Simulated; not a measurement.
C₄H₈O (SMILES CCC(C)=O)

```xyz
13

C    -1.0959    1.3115    0.2348
C    -0.5565    0.3197   -0.7870
C    -1.6393   -0.5216   -1.4503
C    -1.1718   -1.5255   -2.4879
O    -2.8095   -0.3956   -1.1653
H    -1.6403    0.7906    1.0363
H    -1.8052    2.0097   -0.2337
H    -0.2805    1.8947    0.6885
H     0.1724   -0.3752   -0.3300
H     0.0078    0.8311   -1.5887
H    -0.4504   -2.2309   -2.0433
H    -2.0330   -2.0774   -2.8862
H    -0.6487   -1.0099   -3.3103
```

Geometry: B3LYP-D3(BJ)/def2-SVP.

All numbers below come from isolated molecule in a Gaussian basis; Kohn-Sham density functional theory, functional PBE0.

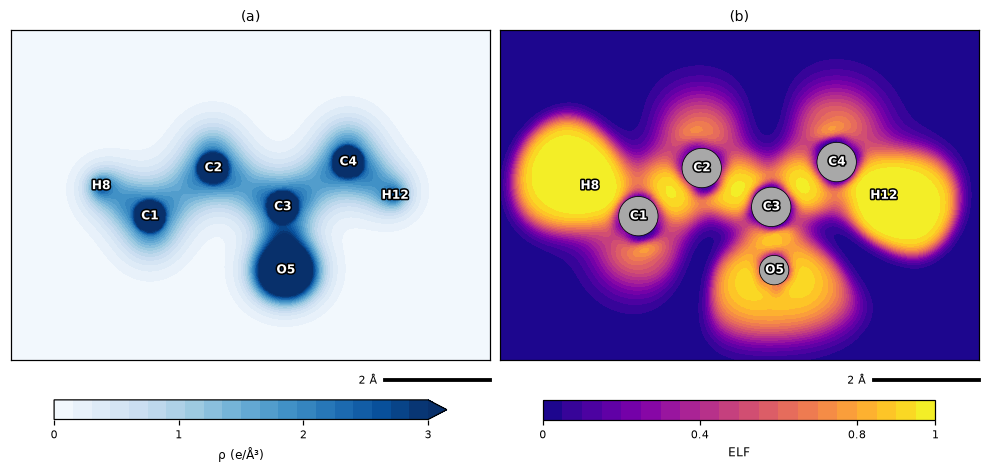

Figure 1. (a) total electron density; (b) electron localisation function on the plane of atoms C3, C4 and H12. Grey discs cover the atomic cores in the ELF map.

Read the bonding off the picture.

Answer. The plane passes through C, O and H nuclei. C–O (1.21 Å): the density is about 3.4 e/Å³ at the midpoint; the ELF peaks at about 0.85 between the atoms: a multiple bond. C–C (1.52 Å): the density is about 1.7 e/Å³ at the midpoint; the ELF peaks at about 0.95 between the atoms, as expected for localised, covalent bonding. C–H (1.10 Å): ρ is about 2 e/Å³ halfway; the ELF climbs to about 1 towards the hydrogen, as it does in any bond to H (an ordinary covalent bond to hydrogen). The ELF also peaks beside O5, away from the bonds: lone-pair regions.

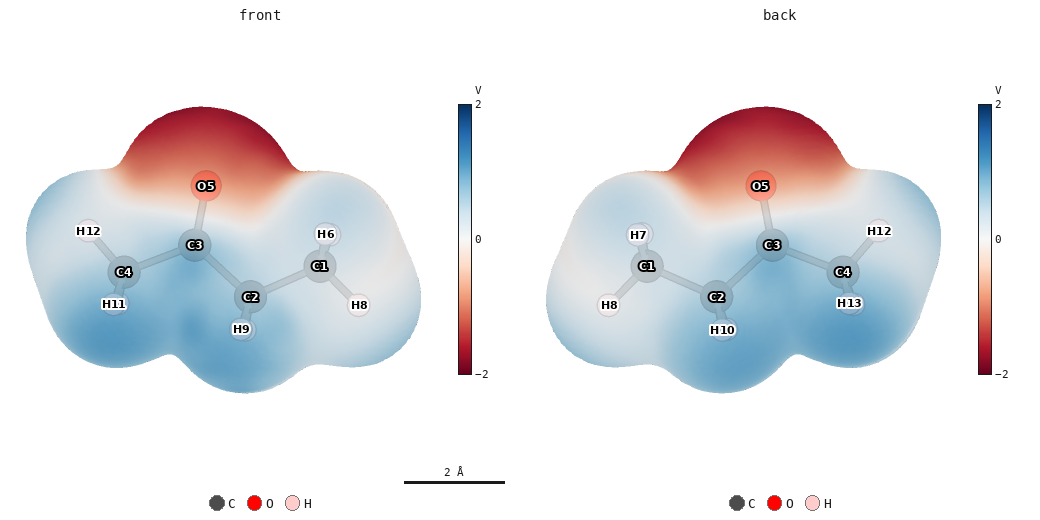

Figure 2. The molecular electrostatic potential painted on the density surface at 0.002 e/bohr³, seen from the front and from behind; the colour scale runs from red (negative) to blue (positive).

Where is the surface potential most negative and most positive?

Answer. The most negative region (about −1.8 V) lies over O5, the most positive (about +1.1 V) over H9, H11 and H13. O5 is a likely acceptor of a hydrogen bond.

What dipole moment does the calculation give?

Answer. Its dipole moment is 2.91 D.

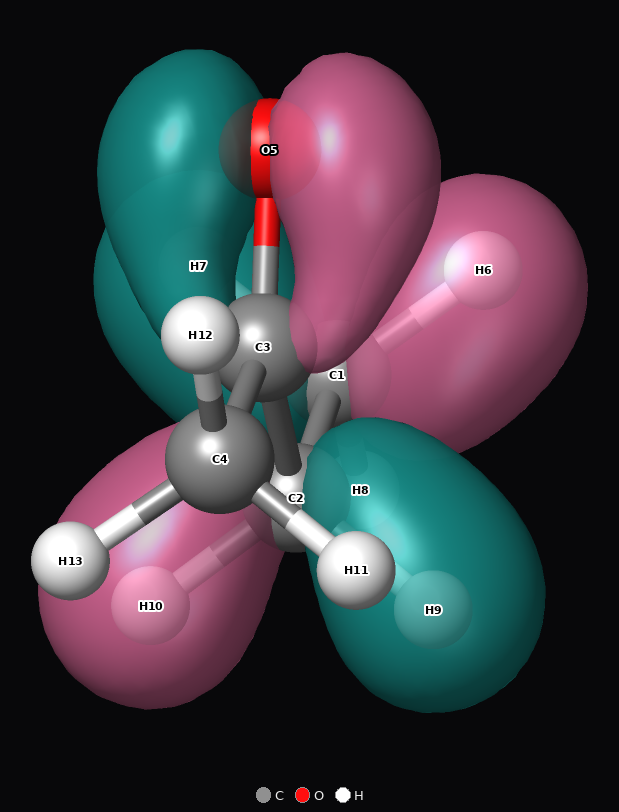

Figure 3. The HOMO−1 at ±0.15 Å⁻³ᐟ² (teal and pink are the two phases), seen at an oblique angle.

Where does this orbital lie, and at what energy?

Answer. It lies mainly on O5 (about 20 %), C2 (about 20 %), C1 (about 15 %), H9 (about 10 %), H10 (about 10 %), H6 (about 10 %) and H7 (about 10 %). Its energy is −9.74 eV.

Cost: the run behind this (13 atoms in its input) took 19 s on 2 threads of AMD EPYC (Zen 3). The command was `dft run input.yaml --threads 2 --pin off --max-ram 4350MiB --events-out events.jsonl --progress --plain --runs-dir runs`. The host was shared with other jobs. The program was a development build.
